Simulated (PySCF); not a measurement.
## What a change does: single-point calculation on H2

System: H2.
Method of run A: RKS PBE-D4/def2-TZVPP, density fitting (PySCF 2.14.0).

The geometry comes from this level: PBE0-D4/def2-TZVP. Text and figures count atoms from 1; the logs count them from 0 in places.

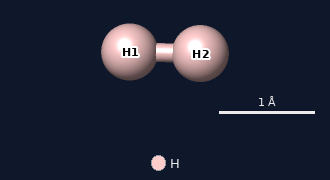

The structure as given in the input (ball-and-stick view, seen at a tilt; atoms are numbered from 1 in the order of the input).

Input file, run A:
```python
import json, numpy as np
from pyscf import gto, scf, dft, mp, cc
EV, BOHR = 27.211386245988, 0.529177210903
mol = gto.M(atom="""
H -1.218237 1.195086 1.428988
H -1.743963 1.152112 0.901399
""", basis="def2-tzvpp", charge=0, spin=0, max_memory=8670, verbose=0)
def mean_field(mol, dm=None):
    mf = dft.RKS(mol, xc="pbe").density_fit()
    mf.conv_tol = 1e-9; mf.grids.level = 4
    mf.kernel(dm0=dm)
    if not mf.converged: mf = mf.newton().run(mf.mo_coeff, mf.mo_occ)
    assert mf.converged
    return mf
def d4(mol):
    from pyscf.dispersion.dftd4 import DFTD4Dispersion
    real = gto.M(atom=[(mol.atom_pure_symbol(i), mol.atom_coord(i)) for i in range(2)], unit='B', charge=mol.charge, spin=None, basis='def2-svp', verbose=0)
    r = DFTD4Dispersion(real, xc="pbe", atm=True).get_dispersion(grad=True); return r["energy"], r["gradient"]
def energy_and_gradient(mol, dm=None):
    mf = mean_field(mol, dm); e, g = d4(mol)
    return mf, (mf.e_tot + e) * EV, (mf.nuc_grad_method().kernel()[:2] + g) * EV / BOHR
out = {}
mf = mean_field(mol); e = d4(mol)[0]
out.update(energy=(mf.e_tot + e) * EV, converged=True, dispersion=e * EV)
out['s2'] = mf.spin_square()[0]; out['nelec'] = mol.nelec
print(f"Total energy {out['energy']:.6f} eV, <S^2> {out['s2']:.4f}")
json.dump(out, open("out.json", "w"), default=float)
```

Launched with:
```bash
OMP_NUM_THREADS=4 python run.py
```

Hardware: 4 threads of Intel Xeon, 31 GiB of memory available, shared host.

Output (run A):
```
Total energy -31.737597 eV, <S^2> 0.0000
```

The input of run B differs as follows (lines with − go, lines with + come):
```diff
-    mf = dft.RKS(mol, xc="pbe").density_fit()
+    mf = dft.RKS(mol, xc="pbe0").density_fit()
-    r = DFTD4Dispersion(real, xc="pbe", atm=True).get_dispersion(grad=True); return r["energy"], r["gradient"]
+    r = DFTD4Dispersion(real, xc="pbe0", atm=True).get_dispersion(grad=True); return r["energy"], r["gradient"]
```

How does run B compare with run A?

The total energies belong to different models, so their difference says nothing on which is more stable or more accurate. The functional changes from PBE to PBE0.

Output (run B):
```
Total energy -31.798204 eV, <S^2> 0.0000
```

The two runs side by side:

| quantity | run A | run B |
| --- | --- | --- |
| outcome | converged | converged |
| total energy (hartree) | −1.166335 | −1.168562 |
| basis functions | 28 | 28 |
